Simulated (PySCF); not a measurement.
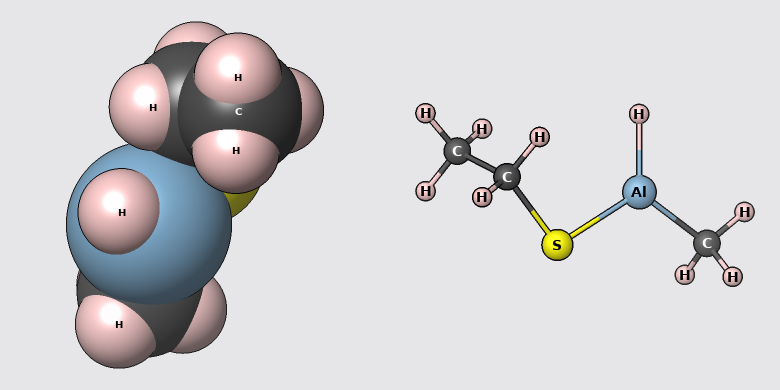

Two views of one molecule.

Computed geometry: PBE0-D3(BJ)/def2-SVP optimisation. No frequency run is at hand to confirm it as a minimum.

**Which formula does it have?**

C₃H₉AlS, 14 atoms: 3 carbon, 9 hydrogen, 1 aluminium and 1 sulfur.

**Give a SMILES string for it.**

CC[S][AlH][CH3]

More results for the same structure follow; atom numbers are the same in all pictures, views and colours differ.

### Symmetry

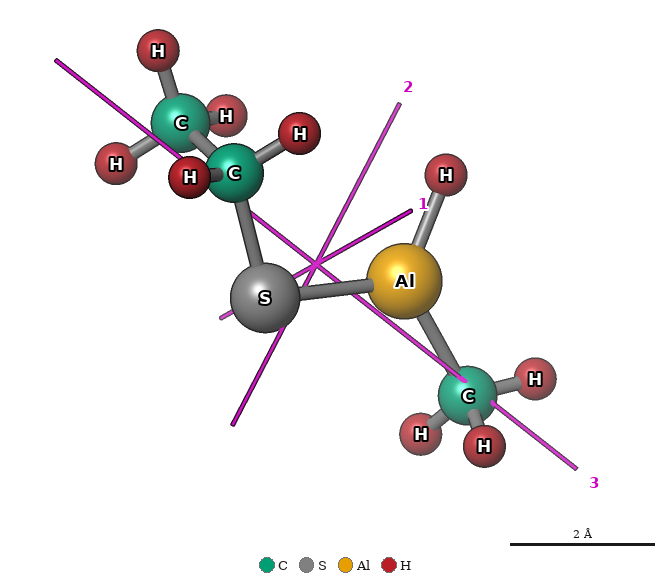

The three principal axes of inertia are drawn and numbered. Distant atoms are faded towards the background colour. No frequency run is at hand to confirm it as a minimum. Masses are those of the most abundant isotopes; constants are for the rigid equilibrium geometry.

**Which line is the a axis (least moment of inertia), which b and which c?**

a is line 3, b is line 2, c is line 1; the moments are 72.1, 358, 393 u Å².

**What kind of rotor is it, and what are its rotational constants in cm⁻¹?**

An asymmetric top (C1): A = 0.234, B = 0.0471, C = 0.0429 cm⁻¹. Ray's parameter κ is −0.96, close to the prolate limit.

### Electronic properties

No frequency run is at hand to confirm it as a minimum. Level of theory: B3LYP/6-31G*, gas phase (PySCF 2.14.0).

**What is the HOMO energy (Kohn–Sham orbital)?**

−6.61 eV.

**What is the dipole moment?**

1.11 D.

**Give the HOMO–LUMO gap at this level.**

5.64 eV.

### Core levels

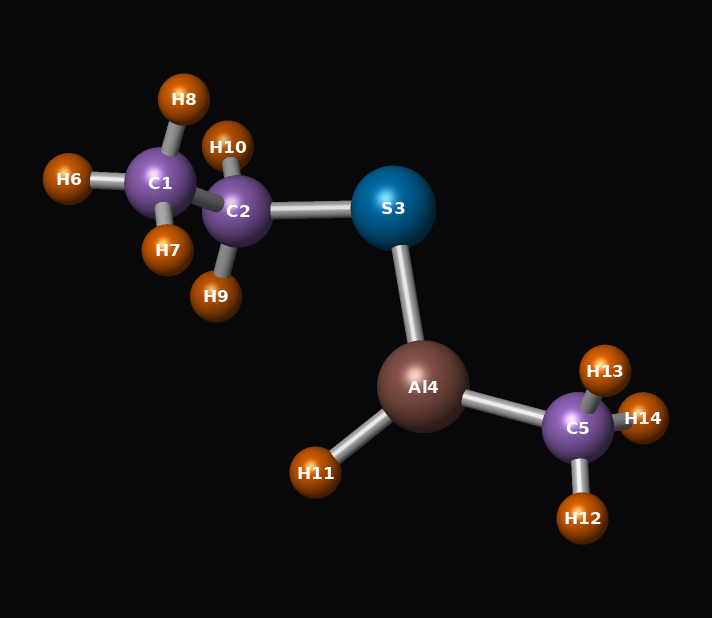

No frequency run is at hand to confirm it as a minimum. Method: delta-SCF UKS PBE, pcX-2 on the ionised atom, pcseg-1 elsewhere, spin-free X2C (PySCF 2.14.0).

Give the core-electron binding energies (to vacuum; p and d levels without spin–orbit splitting) of C1 1s, C2 1s, S3 1s, S3 2p, Al4 1s, Al4 2p, C5 1s.

```json
{"atom": "C1", "level": "1s", "binding energy (eV)": "289.9"}
{"atom": "C2", "level": "1s", "binding energy (eV)": "290.3"}
{"atom": "S3", "level": "1s", "binding energy (eV)": "2472.0"}
{"atom": "S3", "level": "2p", "binding energy (eV)": "167.9"}
{"atom": "Al4", "level": "1s", "binding energy (eV)": "1563.6"}
{"atom": "Al4", "level": "2p", "binding energy (eV)": "79.7"}
{"atom": "C5", "level": "1s", "binding energy (eV)": "289.0"}
```

### Quadrupole coupling

No frequency run is at hand to confirm it as a minimum. Electric field gradients from the ground-state density, B3LYP/cc-pVTZ (PySCF 2.14.0), non-relativistic apart from any core potentials.

Give the largest field-gradient component, the quadrupole coupling constant and the asymmetry for 33S at S3 (Q = −67.81 mb), 27Al at Al4 (Q = 146.6 mb), 2H at H6 (Q = 2.86 mb), 2H at H7 (Q = 2.86 mb).

```
atom  V_zz (a.u.)  e²qQ/h (MHz)     η
  S3        1.827         −29.1  0.35
 Al4        1.254          43.2  0.44
  H6        0.269         0.180  0.03
  H7        0.269         0.181  0.03
```

Time and hardware: 4 timed runs behind this (inputs of 14 atoms) took 9.4 to 51 s of wall time each, on one thread of Arm Neoverse V1. Among them: B3LYP/6-31G* indirect spin-spin coupling, 9.4 s; PBE0-D3(BJ)/def2-SVP geometry optimisation, 29 s; B3LYP/cc-pVTZ indirect spin-spin coupling, 51 s. This isn't a like-for-like benchmark. The hosts were shared, so the times are rough.
